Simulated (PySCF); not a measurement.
# C₂H₈OSSi: core binding energies at several levels of theory, part 4 of 4

PySCF 2.14.0. Atoms count from 0. Earlier steps stand in the parts before.

## Step 9: X-ray photoelectron lines: SCAN, X2C

Job settings and geometry (Å):

```
{"job": {"kind": "xps", "basis": "def2-TZVP"}, "charge": 0, "multiplicity": 1}
C     -2.396606     0.031367     0.566250
S     -1.603985    -0.743899    -0.857519
C      0.081966    -0.814903    -0.235606
O      0.616539     0.459848    -0.031634
Si     2.220092     0.743288     0.336670
H     -3.441615     0.225913     0.289032
H     -1.904106     0.985560     0.798936
H     -2.378624    -0.627208     1.448441
H      0.642922    -1.384994    -1.000036
H      0.096166    -1.398973     0.704653
H      3.106707     0.175711    -0.726749
H      2.588055     0.110543     1.642506
H      2.377770     2.218674     0.418190
```

Level: delta-SCF UKS SCAN, def2-TZVP on the ionised atom, pcseg-1 elsewhere, spin-free X2C.

What it wrote:

```text
ground state, core basis on atom 0 (C), 135 functions
  cycle   1  E = -845.36228193  |g| = 6.38e-01
  cycle   2  E = -845.12781948  |g| = 1.25e+00
  cycle   3  E = -845.44254626  |g| = 1.25e-01
  cycle   4  E = -845.44564371  |g| = 5.58e-02
  cycle   5  E = -845.44643559  |g| = 1.67e-02
  cycle   6  E = -845.44651546  |g| = 4.59e-03
  cycle   7  E = -845.44651835  |g| = 1.08e-03
  cycle   8  E = -845.44651862  |g| = 2.26e-04
  E(ground) = -845.50217561 Eh
hole in C 1s of atom 0
  cycle   1  E = -834.17839266  |g| = 1.47e+00
  cycle   2  E = -833.29290441  |g| = 1.77e+00
  cycle   3  E = -834.61678436  |g| = 4.72e-01
  cycle   4  E = -834.70050181  |g| = 2.48e-01
  cycle   5  E = -834.72791574  |g| = 8.60e-02
  cycle   6  E = -834.73080983  |g| = 2.63e-02
  cycle   7  E = -834.73113410  |g| = 7.84e-03
  cycle   8  E = -834.73116611  |g| = 2.77e-03
  cycle   9  E = -834.73117675  |g| = 1.10e-03
  cycle  10  E = -834.73117884  |g| = 6.30e-04
  cycle  11  E = -834.73117870  |g| = 1.63e-04
  E(ion) = -834.78666931 Eh   <S^2> = 0.7704   hole on atom = 1.000   binding energy = 291.584 eV
ground state, core basis on atom 1 (S), 137 functions
  cycle   1  E = -845.46669468  |g| = 4.49e-02
  cycle   2  E = -845.46620335  |g| = 5.80e-02
  cycle   3  E = -845.46712747  |g| = 9.87e-03
  cycle   4  E = -845.46714364  |g| = 3.88e-03
  cycle   5  E = -845.46714690  |g| = 1.16e-03
  cycle   6  E = -845.46714837  |g| = 3.01e-04
  E(ground) = -845.50913610 Eh
hole in S 1s of atom 1
  cycle   1  E = -753.21951542  |g| = 3.45e+00
  cycle   2  E = -751.69145659  |g| = 2.25e+00
  cycle   3  E = -745.36117882  |g| = 2.55e+00
  cycle   4  E = -754.27709040  |g| = 1.88e-01
  cycle   5  E = -754.27960847  |g| = 1.88e-01
  cycle   6  E = -754.29409493  |g| = 6.03e-02
  cycle   7  E = -754.29546729  |g| = 1.41e-02
  cycle   8  E = -754.29558988  |g| = 2.71e-03
  cycle   9  E = -754.29559391  |g| = 1.25e-03
  cycle  10  E = -754.29559545  |g| = 4.96e-04
  E(ion) = -754.33177580 Eh   <S^2> = 0.7516   hole on atom = 1.000   binding energy = 2481.062 eV
hole in S 2p of atom 1
  cycle   1  E = -838.79232280  |g| = 1.46e+00
  cycle   2  E = -837.06542849  |g| = 1.74e+00
  cycle   3  E = -838.89547726  |g| = 7.19e-01
  cycle   4  E = -839.19693759  |g| = 2.06e-01
  cycle   5  E = -839.20771981  |g| = 1.84e-01
  cycle   6  E = -839.22116915  |g| = 1.70e-02
  cycle   7  E = -839.22128584  |g| = 9.26e-03
  cycle   8  E = -839.22132690  |g| = 3.73e-03
  cycle   9  E = -839.22133566  |g| = 9.93e-04
  cycle  10  E = -839.22133805  |g| = 6.55e-04
  cycle  11  E = -839.22133887  |g| = 3.59e-04
  E(ion) = -839.27125962 Eh   <S^2> = 0.7533   hole on atom = 1.001   binding energy = 169.741 eV
  2p3/2 = 169.560 eV   2p1/2 = 170.798 eV
ground state, core basis on atom 2 (C), 135 functions
  cycle   1  E = -845.44928587  |g| = 2.91e-02
  cycle   2  E = -845.44903023  |g| = 4.10e-02
  cycle   3  E = -845.44948660  |g| = 6.50e-03
  cycle   4  E = -845.44949296  |g| = 3.23e-03
  cycle   5  E = -845.44949557  |g| = 7.05e-04
  cycle   6  E = -845.44949623  |g| = 1.49e-04
  E(ground) = -845.50487962 Eh
hole in C 1s of atom 2
  cycle   1  E = -834.11806263  |g| = 1.47e+00
  cycle   2  E = -832.30941382  |g| = 2.26e+00
  cycle   3  E = -834.48640251  |g| = 6.05e-01
  cycle   4  E = -834.60953069  |g| = 3.88e-01
  cycle   5  E = -834.66780169  |g| = 1.29e-01
  cycle   6  E = -834.67389786  |g| = 3.26e-02
  cycle   7  E = -834.67449709  |g| = 7.95e-03
  cycle   8  E = -834.67453879  |g| = 4.46e-03
  cycle   9  E = -834.67455684  |g| = 2.37e-03
  cycle  10  E = -834.67456261  |g| = 1.04e-03
  cycle  11  E = -834.67456250  |g| = 2.75e-04
  E(ion) = -834.72965526 Eh   <S^2> = 0.7765   hole on atom = 1.000   binding energy = 293.209 eV
ground state, core basis on atom 3 (O), 135 functions
  cycle   1  E = -845.47645783  |g| = 5.21e-02
  cycle   2  E = -845.47504418  |g| = 9.99e-02
  cycle   3  E = -845.47694811  |g| = 7.23e-03
  cycle   4  E = -845.47695834  |g| = 1.55e-03
  cycle   5  E = -845.47695894  |g| = 7.18e-04
  cycle   6  E = -845.47695868  |g| = 1.38e-04
  E(ground) = -845.52911107 Eh
hole in O 1s of atom 3
  cycle   1  E = -824.86626926  |g| = 2.14e+00
  cycle   2  E = -823.57658805  |g| = 2.34e+00
  cycle   3  E = -825.31092363  |g| = 8.13e-01
  cycle   4  E = -825.57326102  |g| = 4.30e-01
  cycle   5  E = -825.67006750  |g| = 1.04e-01
  cycle   6  E = -825.67452875  |g| = 2.27e-02
  cycle   7  E = -825.67478022  |g| = 1.06e-02
  cycle   8  E = -825.67484427  |g| = 3.30e-03
  cycle   9  E = -825.67485116  |g| = 7.97e-04
  cycle  10  E = -825.67485089  |g| = 2.88e-04
  E(ion) = -825.72763605 Eh   <S^2> = 0.7623   hole on atom = 1.000   binding energy = 538.826 eV
ground state, core basis on atom 4 (Si), 137 functions
  cycle   1  E = -845.47674922  |g| = 1.00e-01
  cycle   2  E = -845.47285986  |g| = 1.73e-01
  cycle   3  E = -845.47825745  |g| = 1.94e-02
  cycle   4  E = -845.47832535  |g| = 2.66e-03
  cycle   5  E = -845.47832656  |g| = 1.17e-03
  cycle   6  E = -845.47832836  |g| = 3.84e-04
  E(ground) = -845.49171227 Eh
hole in Si 1s of atom 4
  cycle   1  E = -776.50795576  |g| = 2.95e+00
  cycle   2  E = -775.20942307  |g| = 2.06e+00
  cycle   3  E = -773.59431758  |g| = 1.86e+00
  cycle   4  E = -777.35826091  |g| = 3.66e-01
  cycle   5  E = -777.38936618  |g| = 3.34e-01
  cycle   6  E = -777.43003495  |g| = 1.16e-01
  cycle   7  E = -777.43703387  |g| = 2.37e-02
  cycle   8  E = -777.43726647  |g| = 1.30e-02
  cycle   9  E = -777.43736326  |g| = 3.24e-03
  cycle  10  E = -777.43736948  |g| = 6.83e-04
  cycle  11  E = -777.43736873  |g| = 3.48e-04
  E(ion) = -777.45872595 Eh   <S^2> = 0.7522   hole on atom = 1.000   binding energy = 1851.272 eV
hole in Si 2p of atom 4
  cycle   1  E = -841.18389305  |g| = 1.18e+00
  cycle   2  E = -839.74703019  |g| = 1.48e+00
  cycle   3  E = -841.16954088  |g| = 6.79e-01
  cycle   4  E = -841.47133384  |g| = 1.69e-01
  cycle   5  E = -841.48328615  |g| = 1.64e-01
  cycle   6  E = -841.49463724  |g| = 4.42e-02
  cycle   7  E = -841.49544511  |g| = 1.27e-02
  cycle   8  E = -841.49553503  |g| = 4.39e-03
  cycle   9  E = -841.49554561  |g| = 9.08e-04
  cycle  10  E = -841.49554689  |g| = 2.34e-04
  E(ion) = -841.52056754 Eh   <S^2> = 0.7522   hole on atom = 1.003   binding energy = 108.060 eV
  2p3/2 = 107.816 eV   2p1/2 = 108.428 eV
```

Wall time 34 s (1 thread of Arm Neoverse V1, shared host); peak memory 0.63 GiB.

Binding energies by hole, beside the orbital energy of the ground state; the difference holds orbital relaxation and, for a density functional, its self-interaction error:

```
       hole  stands for                environment  ΔSCF (eV; 2p as the shell's mean)  −ε (eV)   ⟨S²⟩
  C1s on C0          C0  methyl carbon bonded to S                             291.58    274.2  0.770
  S1s on S1          S1             sulfide sulfur                            2481.06   2415.9  0.752
  S2p on S1          S1             sulfide sulfur                             169.97    158.0  0.753
  C1s on C2          C2  sp3 CH2 bonded to O and S                             293.21    276.0  0.776
  O1s on O3          O3     oxygen bonded to C, Si                             538.83    516.8  0.762
Si1s on Si4         Si4   silicon bonded to O, 3 H                            1851.27   1795.0  0.752
Si2p on Si4         Si4   silicon bonded to O, 3 H                             108.02     96.9  0.752
```

With the spin-orbit splitting: S1 2p3/2 169.56, 2p1/2 170.80 eV; Si4 2p3/2 107.82, 2p1/2 108.43 eV. The table gives each 2p level as the mean over the whole 2p shell (two parts 2p3/2, one part 2p1/2), which differs a little from the single hole in the log.

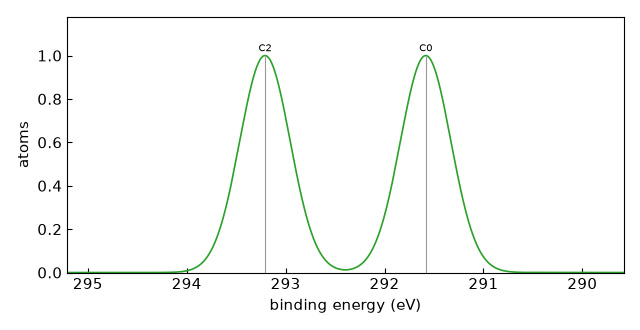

The C1s photoelectron lines, weighted by the number of atoms. Lines are broadened to a width of 0.60 eV (Gaussian).

## Step 10: X-ray photoelectron lines: SCAN, non-relativistic

The job, as its differences from that of step 9:

```diff
@@ -1,2 +1,2 @@
-{"job": {"kind": "xps", "basis": "def2-TZVP"}, "charge": 0, "multiplicity": 1}
+{"job": {"kind": "xps", "x2c": false}, "charge": 0, "multiplicity": 1}
 C     -2.396606     0.031367     0.566250
```

Level: delta-SCF UKS SCAN, pcX-2 on the ionised atom, pcseg-1 elsewhere, non-relativistic.

What it wrote:

```text
ground state, core basis on atom 0 (C), 149 functions
  cycle   1  E = -843.76167807  |g| = 6.37e-01
  cycle   2  E = -843.53227538  |g| = 1.24e+00
  cycle   3  E = -843.84065785  |g| = 1.24e-01
  cycle   4  E = -843.84359344  |g| = 5.81e-02
  cycle   5  E = -843.84444058  |g| = 1.66e-02
  cycle   6  E = -843.84451840  |g| = 4.55e-03
  cycle   7  E = -843.84452342  |g| = 1.12e-03
  cycle   8  E = -843.84452422  |g| = 2.31e-04
  E(ground) = -843.90014989 Eh
hole in C 1s of atom 0
  cycle   1  E = -832.57828985  |g| = 1.50e+00
  cycle   2  E = -831.63473869  |g| = 1.94e+00
  cycle   3  E = -833.06321919  |g| = 4.15e-01
  cycle   4  E = -833.11142290  |g| = 2.70e-01
  cycle   5  E = -833.14417214  |g| = 8.56e-02
  cycle   6  E = -833.14686999  |g| = 2.59e-02
  cycle   7  E = -833.14715498  |g| = 1.01e-02
  cycle   8  E = -833.14720923  |g| = 3.36e-03
  cycle   9  E = -833.14721514  |g| = 1.09e-03
  cycle  10  E = -833.14721676  |g| = 6.26e-04
  cycle  11  E = -833.14721713  |g| = 1.84e-04
  E(ion) = -833.20291008 Eh   <S^2> = 0.7719   hole on atom = 1.000   binding energy = 291.087 eV
ground state, core basis on atom 1 (S), 160 functions
  cycle   1  E = -843.87597653  |g| = 4.57e-02
  cycle   2  E = -843.87564332  |g| = 5.21e-02
  cycle   3  E = -843.87624050  |g| = 1.07e-02
  cycle   4  E = -843.87626659  |g| = 4.94e-03
  cycle   5  E = -843.87627146  |g| = 1.68e-03
  cycle   6  E = -843.87627044  |g| = 2.28e-04
  E(ground) = -843.91859516 Eh
hole in S 1s of atom 1
  cycle   1  E = -751.94241583  |g| = 5.03e+00
  cycle   2  E = -750.48961704  |g| = 2.58e+00
  cycle   3  E = -738.95019255  |g| = 3.29e+00
  cycle   4  E = -753.09841840  |g| = 3.13e-01
  cycle   5  E = -753.10231455  |g| = 3.07e-01
  cycle   6  E = -753.14152042  |g| = 7.89e-02
  cycle   7  E = -753.14411825  |g| = 2.39e-02
  cycle   8  E = -753.14432093  |g| = 1.05e-02
  cycle   9  E = -753.14437301  |g| = 1.26e-03
  cycle  10  E = -753.14437452  |g| = 6.03e-04
  cycle  11  E = -753.14437404  |g| = 2.76e-04
  E(ion) = -753.17795885 Eh   <S^2> = 0.7517   hole on atom = 1.000   binding energy = 2469.178 eV
hole in S 2p of atom 1
  cycle   1  E = -837.20991464  |g| = 1.52e+00
  cycle   2  E = -835.52056324  |g| = 1.81e+00
  cycle   3  E = -837.33771241  |g| = 7.09e-01
  cycle   4  E = -837.62502209  |g| = 1.99e-01
  cycle   5  E = -837.63307479  |g| = 1.85e-01
  cycle   6  E = -837.64646781  |g| = 1.92e-02
  cycle   7  E = -837.64660060  |g| = 1.05e-02
  cycle   8  E = -837.64665264  |g| = 4.06e-03
  cycle   9  E = -837.64666128  |g| = 1.09e-03
  cycle  10  E = -837.64666398  |g| = 7.41e-04
  cycle  11  E = -837.64666298  |g| = 3.72e-04
  E(ion) = -837.69612133 Eh   <S^2> = 0.7533   hole on atom = 1.001   binding energy = 169.322 eV
  2p3/2 = 169.132 eV   2p1/2 = 170.375 eV
ground state, core basis on atom 2 (C), 149 functions
  cycle   1  E = -843.84704284  |g| = 4.34e-02
  cycle   2  E = -843.84690775  |g| = 3.14e-02
  cycle   3  E = -843.84707472  |g| = 1.96e-02
  cycle   4  E = -843.84717266  |g| = 4.70e-03
  cycle   5  E = -843.84717566  |g| = 1.02e-03
  cycle   6  E = -843.84717647  |g| = 1.90e-04
  E(ground) = -843.90259510 Eh
hole in C 1s of atom 2
  cycle   1  E = -832.51684436  |g| = 1.51e+00
  cycle   2  E = -830.60345974  |g| = 2.45e+00
  cycle   3  E = -832.93337427  |g| = 5.59e-01
  cycle   4  E = -833.01221149  |g| = 4.21e-01
  cycle   5  E = -833.08329873  |g| = 1.22e-01
  cycle   6  E = -833.08860433  |g| = 3.08e-02
  cycle   7  E = -833.08911239  |g| = 9.37e-03
  cycle   8  E = -833.08917045  |g| = 4.50e-03
  cycle   9  E = -833.08918611  |g| = 2.50e-03
  cycle  10  E = -833.08919151  |g| = 1.12e-03
  cycle  11  E = -833.08919292  |g| = 3.15e-04
  E(ion) = -833.14465264 Eh   <S^2> = 0.7780   hole on atom = 1.000   binding energy = 292.739 eV
ground state, core basis on atom 3 (O), 149 functions
  cycle   1  E = -843.87633923  |g| = 6.43e-02
  cycle   2  E = -843.87540247  |g| = 8.27e-02
  cycle   3  E = -843.87657812  |g| = 2.57e-02
  cycle   4  E = -843.87669296  |g| = 3.22e-03
  cycle   5  E = -843.87669526  |g| = 6.37e-04
  cycle   6  E = -843.87669485  |g| = 2.00e-04
  E(ground) = -843.92887885 Eh
hole in O 1s of atom 3
  cycle   1  E = -823.28046330  |g| = 2.23e+00
  cycle   2  E = -821.94289612  |g| = 2.58e+00
  cycle   3  E = -823.80176570  |g| = 7.56e-01
  cycle   4  E = -823.97944859  |g| = 4.88e-01
  cycle   5  E = -824.11034582  |g| = 8.78e-02
  cycle   6  E = -824.11331788  |g| = 2.54e-02
  cycle   7  E = -824.11363600  |g| = 1.07e-02
  cycle   8  E = -824.11369978  |g| = 3.20e-03
  cycle   9  E = -824.11370633  |g| = 8.59e-04
  cycle  10  E = -824.11370674  |g| = 2.65e-04
  E(ion) = -824.16643124 Eh   <S^2> = 0.7631   hole on atom = 1.000   binding energy = 537.764 eV
ground state, core basis on atom 4 (Si), 160 functions
  cycle   1  E = -843.88660026  |g| = 7.64e-02
  cycle   2  E = -843.88423780  |g| = 1.35e-01
  cycle   3  E = -843.88755766  |g| = 1.11e-02
  cycle   4  E = -843.88758147  |g| = 3.89e-03
  cycle   5  E = -843.88758394  |g| = 1.18e-03
  cycle   6  E = -843.88758678  |g| = 3.09e-04
  E(ground) = -843.90191832 Eh
hole in Si 1s of atom 4
  cycle   1  E = -775.10553477  |g| = 4.32e+00
  cycle   2  E = -773.81325089  |g| = 2.44e+00
  cycle   3  E = -767.99704075  |g| = 2.47e+00
  cycle   4  E = -776.02680719  |g| = 4.55e-01
  cycle   5  E = -776.11015414  |g| = 2.66e-01
  cycle   6  E = -776.14283594  |g| = 1.05e-01
  cycle   7  E = -776.14914863  |g| = 2.95e-02
  cycle   8  E = -776.14943563  |g| = 2.11e-02
  cycle   9  E = -776.14960690  |g| = 4.07e-03
  cycle  10  E = -776.14961479  |g| = 1.12e-03
  cycle  11  E = -776.14961553  |g| = 5.12e-04
  cycle  12  E = -776.14961553  |g| = 1.34e-04
  E(ion) = -776.17078715 Eh   <S^2> = 0.7525   hole on atom = 1.000   binding energy = 1843.058 eV
hole in Si 2p of atom 4
  cycle   1  E = -839.59746752  |g| = 1.23e+00
  cycle   2  E = -838.14584600  |g| = 1.56e+00
  cycle   3  E = -839.59383700  |g| = 6.81e-01
  cycle   4  E = -839.89262360  |g| = 1.66e-01
  cycle   5  E = -839.90115583  |g| = 1.74e-01
  cycle   6  E = -839.91359230  |g| = 4.16e-02
  cycle   7  E = -839.91431525  |g| = 1.21e-02
  cycle   8  E = -839.91439678  |g| = 4.61e-03
  cycle   9  E = -839.91440760  |g| = 9.72e-04
  cycle  10  E = -839.91440856  |g| = 2.45e-04
  E(ion) = -839.93920580 Eh   <S^2> = 0.7524   hole on atom = 1.003   binding energy = 107.831 eV
  2p3/2 = 107.587 eV   2p1/2 = 108.205 eV
```

Wall time 36 s (1 thread of Arm Neoverse V1, shared host); peak memory 0.63 GiB.

Binding energies by hole, beside the orbital energy of the ground state; the difference holds orbital relaxation and, for a density functional, its self-interaction error:

```csv
hole,stands for,environment,ΔSCF (eV; 2p as the shell's mean),−ε (eV),⟨S²⟩
C1s on C0,C0,methyl carbon bonded to S,291.09,274.2,0.772
S1s on S1,S1,sulfide sulfur,2469.18,2407.3,0.752
S2p on S1,S1,sulfide sulfur,169.55,157.9,0.753
C1s on C2,C2,sp3 CH2 bonded to O and S,292.74,276.0,0.778
O1s on O3,O3,"oxygen bonded to C, Si",537.76,516.5,0.763
Si1s on Si4,Si4,"silicon bonded to O, 3 H",1843.06,1789.8,0.753
Si2p on Si4,Si4,"silicon bonded to O, 3 H",107.79,96.8,0.752
```

With the spin-orbit splitting: S1 2p3/2 169.13, 2p1/2 170.38 eV; Si4 2p3/2 107.59, 2p1/2 108.21 eV. The table gives each 2p level as the mean over the whole 2p shell (two parts 2p3/2, one part 2p1/2), which differs a little from the single hole in the log.

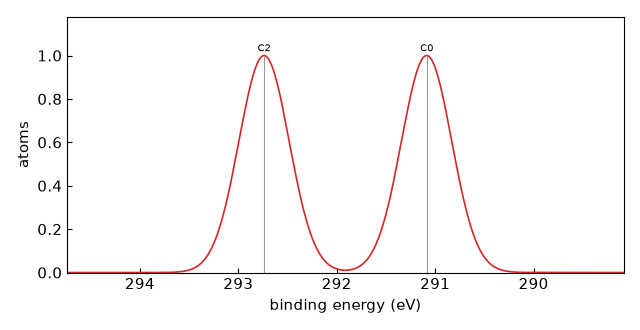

The C1s photoelectron lines, weighted by the number of atoms. Lines are broadened to a width of 0.60 eV (Gaussian).

## Step 11: Results

The summary covers parts 1 to 4.

```
                                           quantity                    value
                                        point group                       C1
               rotational constants (main isotopes)     8.67, 1.31, 1.21 GHz
                   C1s binding energies, SCAN/pcX-2  C2 292.83, C0 291.18 eV
                   S1s binding energies, SCAN/pcX-2            S1 2476.90 eV
                   S2p binding energies, SCAN/pcX-2             S1 169.52 eV
                   O1s binding energies, SCAN/pcX-2             O3 538.14 eV
                  Si1s binding energies, SCAN/pcX-2           Si4 1847.40 eV
                  Si2p binding energies, SCAN/pcX-2            Si4 107.75 eV
                  C1s binding energies, B3LYP/pcX-2  C2 292.83, C0 291.23 eV
                  S1s binding energies, B3LYP/pcX-2            S1 2474.81 eV
                  S2p binding energies, B3LYP/pcX-2             S1 169.21 eV
                  O1s binding energies, B3LYP/pcX-2             O3 537.89 eV
                 Si1s binding energies, B3LYP/pcX-2           Si4 1846.12 eV
                 Si2p binding energies, B3LYP/pcX-2            Si4 107.75 eV
                   C1s binding energies, PBE0/pcX-2  C2 292.32, C0 290.71 eV
                   S1s binding energies, PBE0/pcX-2            S1 2474.18 eV
                   S2p binding energies, PBE0/pcX-2             S1 169.02 eV
                   O1s binding energies, PBE0/pcX-2             O3 537.44 eV
                  Si1s binding energies, PBE0/pcX-2           Si4 1845.25 eV
                  Si2p binding energies, PBE0/pcX-2            Si4 107.41 eV
                    C1s binding energies, PBE/pcX-2  C2 291.85, C0 290.32 eV
                    S1s binding energies, PBE/pcX-2            S1 2472.83 eV
                    S2p binding energies, PBE/pcX-2             S1 168.63 eV
                    O1s binding energies, PBE/pcX-2             O3 537.15 eV
                   Si1s binding energies, PBE/pcX-2           Si4 1844.01 eV
                   Si2p binding energies, PBE/pcX-2            Si4 107.00 eV
                     C1s binding energies, HF/pcX-2  C2 292.79, C0 291.03 eV
                     S1s binding energies, HF/pcX-2            S1 2477.75 eV
                     S2p binding energies, HF/pcX-2             S1 168.83 eV
                     O1s binding energies, HF/pcX-2             O3 537.41 eV
                    Si1s binding energies, HF/pcX-2           Si4 1848.51 eV
                    Si2p binding energies, HF/pcX-2            Si4 107.34 eV
                   C1s binding energies, SCAN/pcX-1  C2 292.83, C0 291.19 eV
                   S1s binding energies, SCAN/pcX-1            S1 2476.93 eV
                   S2p binding energies, SCAN/pcX-1             S1 169.66 eV
                   O1s binding energies, SCAN/pcX-1             O3 538.23 eV
                  Si1s binding energies, SCAN/pcX-1           Si4 1847.52 eV
                  Si2p binding energies, SCAN/pcX-1            Si4 107.98 eV
               C1s binding energies, SCAN/def2-TZVP  C2 293.21, C0 291.58 eV
               S1s binding energies, SCAN/def2-TZVP            S1 2481.06 eV
               S2p binding energies, SCAN/def2-TZVP             S1 169.97 eV
               O1s binding energies, SCAN/def2-TZVP             O3 538.83 eV
              Si1s binding energies, SCAN/def2-TZVP           Si4 1851.27 eV
              Si2p binding energies, SCAN/def2-TZVP            Si4 108.02 eV
 C1s binding energies, SCAN/pcX-2, non-relativistic  C2 292.74, C0 291.09 eV
 S1s binding energies, SCAN/pcX-2, non-relativistic            S1 2469.18 eV
 S2p binding energies, SCAN/pcX-2, non-relativistic             S1 169.55 eV
 O1s binding energies, SCAN/pcX-2, non-relativistic             O3 537.76 eV
Si1s binding energies, SCAN/pcX-2, non-relativistic           Si4 1843.06 eV
Si2p binding energies, SCAN/pcX-2, non-relativistic            Si4 107.79 eV
```

In words: Single values in the summary come from the first sound run of each kind (SCAN/pcX-2), which need not be the best level. The start of the PBE0/def2-SVP relaxation was shaken at random by about 0.01 Å, so part of the energy gained, and of the first lengths quoted, undoes that. Over 6 steps the energy fell by 0.296 eV; of the close pairs, O3–Si4 changed most, 1.586 to 1.670 Å. No frequency check was run at this level, so the end point may be a saddle. At SCAN/pcX-2: The C1s levels kept as sound span 1.65 eV, from C0 (methyl carbon bonded to S) up to C2 (sp3 CH2 bonded to O and S). At B3LYP/pcX-2: The C1s levels kept as sound span 1.60 eV, from C0 (methyl carbon bonded to S) up to C2 (sp3 CH2 bonded to O and S). At PBE0/pcX-2: C2 (sp3 CH2 bonded to O and S) binds its C1s electron 1.62 eV more tightly than C0 (methyl carbon bonded to S). At PBE/pcX-2: C2 (sp3 CH2 bonded to O and S) binds its C1s electron 1.53 eV more tightly than C0 (methyl carbon bonded to S). At HF/pcX-2: The C1s levels kept as sound span 1.76 eV, from C0 (methyl carbon bonded to S) up to C2 (sp3 CH2 bonded to O and S). At SCAN/pcX-1: The C1s levels kept as sound span 1.64 eV, from C0 (methyl carbon bonded to S) up to C2 (sp3 CH2 bonded to O and S). At SCAN/pcX-2, non-relativistic: C2 (sp3 CH2 bonded to O and S) binds its C1s electron 1.65 eV more tightly than C0 (methyl carbon bonded to S).
